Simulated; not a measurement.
```xyz
9

Si    0.0115    0.0147   -0.5198
H     0.0245    0.0319    0.9738
H     1.4144    0.0092   -1.0264
H    -0.6977    1.2271   -1.0218
H    -0.6961   -1.2106   -0.9918
C    -0.0300   -0.0393    3.8634
F    -0.6851   -1.0640    4.3739
F     1.2451   -0.0735    4.1984
F    -0.5852    1.1044    4.2138
```

These are results of an electronic-structure code, UKS r2SCAN/def2-SVP, not measurements.

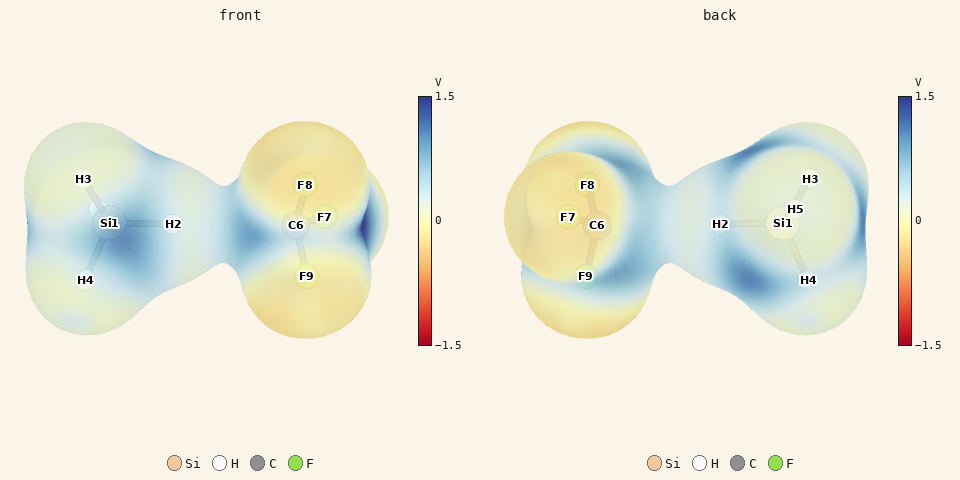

SiH$_{4}$···CF$_{3}$ (doublet). The molecular electrostatic potential painted on the density surface at 0.002 e/bohr³, seen from the front and from behind; the colour scale runs from red (negative) to blue (positive).

Where is the surface potential most negative and most positive?

The most negative region (about −0.2 V) lies over F7, F8 and F9, the most positive (about +1.3 V) over C6.

The r2SCAN/def2-SVP relaxation behind this (9 atoms in its input) took 13 s on 4 threads of Arm Neoverse V1, with a peak memory of 0.21 GiB. The host was shared with other jobs. The program was a development build.
